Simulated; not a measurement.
# CsTi: the cost of one run

Method: DFT PBE, scalar-relativistic, plane waves, PAW.

## 1. The starting structure

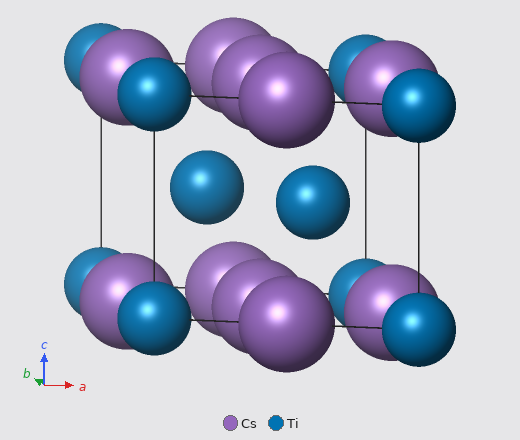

The starting structure, seen slightly off an axis (caesium purple, titanium blue). Atoms on the faces are drawn again on the opposite ones.

Coordinates:

```cif
data_structure
_symmetry_space_group_name_H-M 'P 1'
_symmetry_Int_Tables_number 1
_cell_length_a 6.2641
_cell_length_b 6.2641
_cell_length_c 5.0540
_cell_angle_alpha 90.000
_cell_angle_beta 90.000
_cell_angle_gamma 120.000
_cell_volume 171.75
loop_
_atom_site_label
_atom_site_type_symbol
_atom_site_fract_x
_atom_site_fract_y
_atom_site_fract_z
_atom_site_occupancy
Cs1 Cs 0.50000 0.00000 0.00000 1
Cs2 Cs 0.50000 0.50000 0.00000 1
Cs3 Cs 0.00000 0.50000 0.00000 1
Ti1 Ti 0.00000 0.00000 0.00000 1
Ti2 Ti 0.33333 0.66667 0.50000 1
Ti3 Ti 0.66667 0.33333 0.50000 1
```

This is candidate A: CoSn type (P6/mmm, No. 191).

(A quick probe on a coarse mesh, which set the mesh and smearing, is not shown.)

## 3. Coarse relaxation (candidate A)

Contents of input.yaml:

```yaml
crystal:
  lattice:
    - [6.2641367223, 0.0, 0.0]
    - [-3.1320683611, 5.4249015343, 0.0]
    - [0.0, 0.0, 5.0540194009]
  atoms:
    - { symbol: Cs, position: [0.5, 0.0, 0.0] }
    - { symbol: Cs, position: [0.5, 0.5, 0.0] }
    - { symbol: Cs, position: [0.0, 0.5, 0.0] }
    - { symbol: Ti, position: [0.0, 0.0, 0.0] }
    - { symbol: Ti, position: [0.3333333333, 0.6666666667, 0.5] }
    - { symbol: Ti, position: [0.6666666667, 0.3333333333, 0.5] }
basis:
  ecutwfc: 420
kpoints:
  mp_grid: { grid: [3, 3, 4] }
hamiltonian:
  xc: pbe
scf:
  occupations: { method: gaussian, width: 0.1 }
  lower_state_search: "off"
output:
  forces: true
  stress: true
  eigenvalues: true
relax:
  adjacent_minimum: "off"
  f_tol: 0.04
  max_steps: 70
  cell: { stress_tol: 0.4 }
```

Launch:

```sh
dft run input.yaml --threads 1 --pin off --max-ram 2560MiB --backend cpu --events-out ev --progress --plain --runs-dir out
```

Q: Estimate wall time and peak memory on 1 thread of Arm Neoverse V2, shared host.

About 51 s, with a peak of 0.49 GiB.
